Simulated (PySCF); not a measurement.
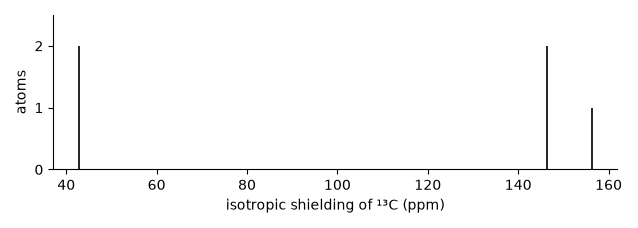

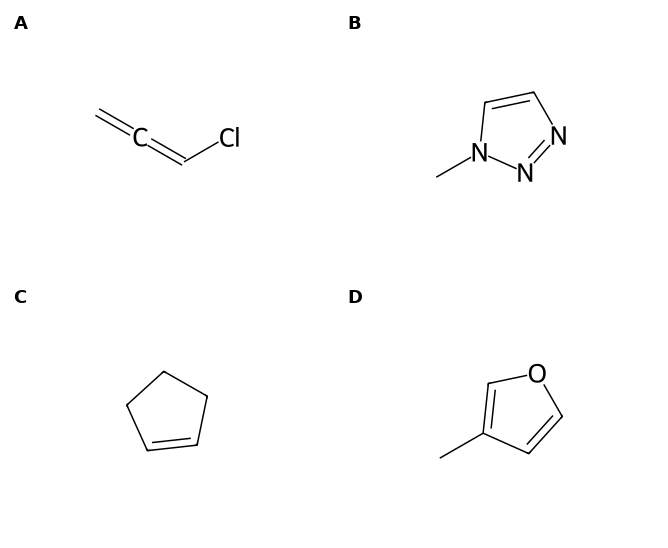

The sticks are computed shieldings of one of the molecules, for one fixed geometry (PBE0-D3(BJ)/def2-SVP) with near-equal lines merged to their mean. Low shielding means a high chemical shift. Method: GIAO B97-2/pcSseg-2 NMR shielding, non-relativistic, gas phase (PySCF 2.14.0).

Question: Match the spectrum to a structure.

Answer: C, `C1=CCCC1`. Its 5 C atoms give lines at 42.8 (2 atoms), 146.5 (2 atoms), 156.2 ppm.

Timing: 4 timed runs behind this (B97-2/pcSseg-2 NMR shielding; inputs of 7 to 13 atoms) took 9.8 to 33 s of wall time each, on one thread of Arm Neoverse V1 or Arm Neoverse V2. The hosts were shared, so the times are rough.
